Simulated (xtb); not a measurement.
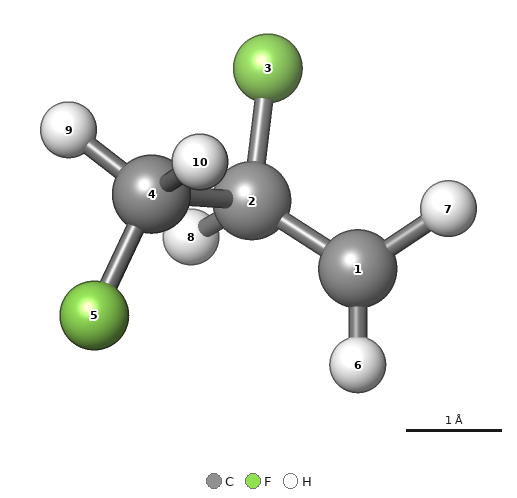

The starting structure (ball-and-stick view, seen at a tilt; atoms are numbered from 1 in the order of the input).

**Geometry relaxation of C3H5F2 (part 1 of 3)**

System: C3H5F2, multiplicity 2, SMILES [CH2]C(F)CF.
Method: GFN1-xTB (xtb 6.7.1).

### The program's output
```
* xtb version 6.7.1
   ID    Z sym.   atoms
    1    6 C      1, 2, 4
    2    9 F      3, 5
    3    1 H      6-10

           -------------------------------------------------
          |                Calculation Setup                |
           -------------------------------------------------

          program call               : xtb -u 1 -o tight --gfn 1 -I xtb.inp -- struc.xyz
          coordinate file            : struc.xyz
          omp threads                :                     1

           -------------------------------------------------
          |                 G F N 1 - x T B                 |
           -------------------------------------------------

      * Hamiltonian:
        H0-scaling (s, p, d)           1.850000    2.250000    2.000000
        zeta-weighting                 0.000000
      * Dispersion:
        s8                             2.400000
        a1                             0.630000
        a2                             5.000000
        s9                             0.000000
      * Repulsion:
        kExp                           1.500000
        rExp                           1.000000
      * Coulomb:
        alpha                          2.000000
        third order                    atomic
        anisotropic                    false
      * Halogen bond correction:
        rad-scale                      1.300000
        damping                        0.440000

          ...................................................
          :                      SETUP                      :
          :.................................................:
          :  # basis functions                  30          :
          :  # atomic orbitals                  30          :
          :  # shells                           20          :
          :  # electrons                        31          :
          :  # halogen bonds                     0          :
          :  max. iterations                   250          :
          :  Hamiltonian                  GFN1-xTB          :
          :  restarted?                      false          :
          :  GBSA solvation                  false          :
          :  PC potential                    false          :
          :  electronic temp.          300.0000000     K    :
          :  accuracy                    1.0000000          :
          :  -> integral cutoff          0.2500000E+02      :
          :  -> integral neglect         0.1000000E-07      :
          :  -> SCF convergence          0.1000000E-05 Eh   :
          :  -> wf. convergence          0.2000000E-04 e    :
          :  Broyden damping             0.4000000          :
          :  net charge                          0          :
          :  unpaired electrons                  1          :
          ...................................................

 iter      E             dE          RMSdq      gap      omega  full diag
   1    -19.2765090 -0.192765E+02  0.715E+00    5.89       0.0  T
   2    -19.3266291 -0.501201E-01  0.431E+00    5.74       1.0  T
   3    -19.3270721 -0.443052E-03  0.972E-01    5.79       1.0  T
   4    -19.3271197 -0.475430E-04  0.772E-02    5.76       1.0  T
   5    -19.3271404 -0.207555E-04  0.977E-03    5.75       3.2  T
   6    -19.3271408 -0.402214E-06  0.231E-03    5.76      13.7  T
   7    -19.3271409 -0.170319E-07  0.575E-04    5.76      55.0  T
   8    -19.3271409 -0.115910E-08  0.239E-05    5.76    1324.8  T
   9    -19.3271409 -0.243716E-11  0.949E-06    5.76    3331.9  T

   *** convergence criteria satisfied after 9 iterations ***

         #    Occupation            Energy/Eh            Energy/eV
      -------------------------------------------------------------
         1        2.0000           -0.8466767             -23.0392
       ...           ...                  ...                  ...
        10        2.0000           -0.5623458             -15.3022
        11        2.0000           -0.5379279             -14.6378
        12        2.0000           -0.5314357             -14.4611
        13        2.0000           -0.5148018             -14.0085
        14        2.0000           -0.4991877             -13.5836
        15        2.0000           -0.4968142             -13.5190
        16        1.0000           -0.3753702             -10.2143 (HOMO)
        17                         -0.1637807              -4.4567 (LUMO)
        18                         -0.1318187              -3.5870
        19                         -0.1297064              -3.5295
        20                         -0.1175685              -3.1992
        21                         -0.0923352              -2.5126
       ...                                ...                  ...
        30                          0.5202484              14.1567
      -------------------------------------------------------------
                  HL-Gap            0.2115895 Eh            5.7576 eV
             Fermi-level           -0.3528338 Eh           -9.6011 eV

 SCC (total)                   0 d,  0 h,  0 min,  0.023 sec
 SCC setup                      ...        0 min,  0.000 sec (  0.908%)
 Dispersion                     ...        0 min,  0.000 sec (  0.364%)
 classical contributions        ...        0 min,  0.000 sec (  0.155%)
 integral evaluation            ...        0 min,  0.007 sec ( 28.742%)
 iterations                     ...        0 min,  0.008 sec ( 35.495%)
 molecular gradient             ...        0 min,  0.007 sec ( 32.699%)
 printout                       ...        0 min,  0.000 sec (  1.502%)

         :::::::::::::::::::::::::::::::::::::::::::::::::::::
         ::                     SUMMARY                     ::
         :::::::::::::::::::::::::::::::::::::::::::::::::::::
         :: total energy             -19.211079329291 Eh    ::
         :: gradient norm              0.183829165174 Eh/a0 ::
         :: HOMO-LUMO gap              5.757642584328 eV    ::
         ::.................................................::
         :: SCC energy               -19.327140852823 Eh    ::
         :: -> electrostatic           0.046238286148 Eh    ::
         :: repulsion energy           0.118522817710 Eh    ::
         :: dispersion energy         -0.002461294179 Eh    ::
         :: halogen bond corr.         0.000000000000 Eh    ::
         :: add. restraining           0.000000000000 Eh    ::
         :: total charge              -0.000000000000 e     ::
         :::::::::::::::::::::::::::::::::::::::::::::::::::::

      -----------------------------------------------------------
     |                   =====================                   |
     |                        A N C O P T                        |
     |                   =====================                   |
     |               Approximate Normal Coordinate               |
     |                Rational Function Optimizer                |
      -----------------------------------------------------------
      -----------------------------------------------------------
     |                   =====================                   |
     |                        A N C O P T                        |
     |                   =====================                   |
     |               Approximate Normal Coordinate               |
     |                Rational Function Optimizer                |
      -----------------------------------------------------------

          ...................................................
          :                      SETUP                      :
          :.................................................:
          :   optimization level             tight          :
          :   max. optcycles                   200          :
          :   ANC micro-cycles                  20          :
          :   degrees of freedom                24          :
          :.................................................:
          :   RF solver                   davidson          :
          :   write xtbopt.log                true          :
          :   linear?                        false          :
          :   energy convergence         0.1000000E-05 Eh   :
          :   grad. convergence          0.8000000E-03 Eh/α :
          :   maxmium RF displ.          1.0000000          :
          :   Hlow (freq-cutoff)         0.1000000E-01      :
          :   Hmax (freq-cutoff)         5.0000000          :
          :   S6 in model hess.         20.0000000          :
          ...................................................

generating ANC from exact Hessian ...
Using Lindh-Hessian (1995)
 Shifting diagonal of input Hessian by    2.4739417833165899E-003
 Lowest  eigenvalues of input Hessian
    0.000000    0.000000    0.000000    0.000000    0.000000    0.000000
    0.010000    0.011159    0.017145    0.030307    0.038269    0.046594
    0.053878    0.058048    0.067623    0.090600    0.098239    0.101095
 Highest eigenvalues
    0.896381    0.938069    1.106701    1.205387    1.328929    1.731529

........................................................................
.............................. CYCLE    1 ..............................
........................................................................

 iter      E             dE          RMSdq      gap      omega  full diag
   1    -19.3271409 -0.193271E+02  0.245E-06    5.76       0.0  T
   2    -19.3271409  0.213163E-13  0.139E-06    5.76   22670.4  T
   3    -19.3271409 -0.177636E-13  0.297E-07    5.76  100000.0  T
     SCC iter.                  ...        0 min,  0.003 sec
     gradient                   ...        0 min,  0.010 sec
 * total energy  :   -19.2110793 Eh     change       -0.1278977E-12 Eh
   gradient norm :     0.1838292 Eh/α   predicted     0.0000000E+00 (-100.00%)
   displ. norm   :     0.2686509 α      lambda       -0.3656020E-01
   maximum displ.:     0.1386846 α      in ANC's #16, #17, #10, ...

........................................................................
.............................. CYCLE    2 ..............................
........................................................................

 iter      E             dE          RMSdq      gap      omega  full diag
   1    -19.3565254 -0.193565E+02  0.153E-01    6.49       0.0  T
   2    -19.3565566 -0.311928E-04  0.962E-02    6.46       1.0  T
   3    -19.3565585 -0.194909E-05  0.200E-02    6.45       1.6  T
   4    -19.3565588 -0.248579E-06  0.451E-03    6.45       7.0  T
   5    -19.3565589 -0.904638E-07  0.792E-04    6.45      39.9  T
   6    -19.3565589 -0.125434E-08  0.103E-04    6.45     306.8  T
   7    -19.3565589 -0.277076E-10  0.244E-05    6.45    1294.2  T
     SCC iter.                  ...        0 min,  0.003 sec
     gradient                   ...        0 min,  0.007 sec
 * total energy  :   -19.2359589 Eh     change       -0.2487961E-01 Eh
   gradient norm :     0.0706817 Eh/α   predicted    -0.1959943E-01 ( -21.22%)
   displ. norm   :     0.1716482 α      lambda       -0.8411914E-02
   maximum displ.:     0.0936236 α      in ANC's #16, #6, #17, ...

........................................................................
.............................. CYCLE    3 ..............................
........................................................................

 iter      E             dE          RMSdq      gap      omega  full diag
   1    -19.3708190 -0.193708E+02  0.122E-01    6.53       0.0  T
   2    -19.3708581 -0.391172E-04  0.718E-02    6.50       1.0  T
   3    -19.3708611 -0.305445E-05  0.194E-02    6.49       1.6  T
   4    -19.3708614 -0.283297E-06  0.393E-03    6.49       8.1  T
   5    -19.3708615 -0.590425E-07  0.870E-04    6.49      36.4  T
   6    -19.3708615 -0.207023E-08  0.666E-05    6.49     475.1  T
   7    -19.3708615 -0.135465E-10  0.414E-06    6.49    7631.8  T
     SCC iter.                  ...        0 min,  0.002 sec
     gradient                   ...        0 min,  0.007 sec
 * total energy  :   -19.2399025 Eh     change       -0.3943564E-02 Eh
   gradient norm :     0.0201981 Eh/α   predicted    -0.4329875E-02 (   9.80%)
   displ. norm   :     0.0779766 α      lambda       -0.6576928E-03
   maximum displ.:     0.0511571 α      in ANC's #2, #7, #1, ...

........................................................................
.............................. CYCLE    4 ..............................
........................................................................

 iter      E             dE          RMSdq      gap      omega  full diag
   1    -19.3664808 -0.193665E+02  0.282E-02    6.50       0.0  T
   2    -19.3664818 -0.100107E-05  0.158E-02    6.50       2.0  T
   3    -19.3664819 -0.887715E-07  0.328E-03    6.50       9.6  T
   4    -19.3664819 -0.665135E-08  0.770E-04    6.50      41.0  T
   5    -19.3664819 -0.213040E-08  0.633E-05    6.50     499.9  T
   6    -19.3664819 -0.228404E-10  0.106E-05    6.50    2976.0  T
     SCC iter.                  ...        0 min,  0.002 sec
     gradient                   ...        0 min,  0.007 sec
 * total energy  :   -19.2402563 Eh     change       -0.3537583E-03 Eh
   gradient norm :     0.0070110 Eh/α   predicted    -0.3308451E-03 (  -6.48%)
   displ. norm   :     0.0332034 α      lambda       -0.8252636E-04
   maximum displ.:     0.0182309 α      in ANC's #1, #2, #4, ...
```

The xtb run behind this (10 atoms in its input) took 0.36 s on one thread of Intel Xeon at 2.5 GHz (Skylake/Cascade Lake). Launch command: `xtb -u 1 -o tight --gfn 1 -I xtb.inp -- struc.xyz | tee out.txt`. The host was shared with other jobs.
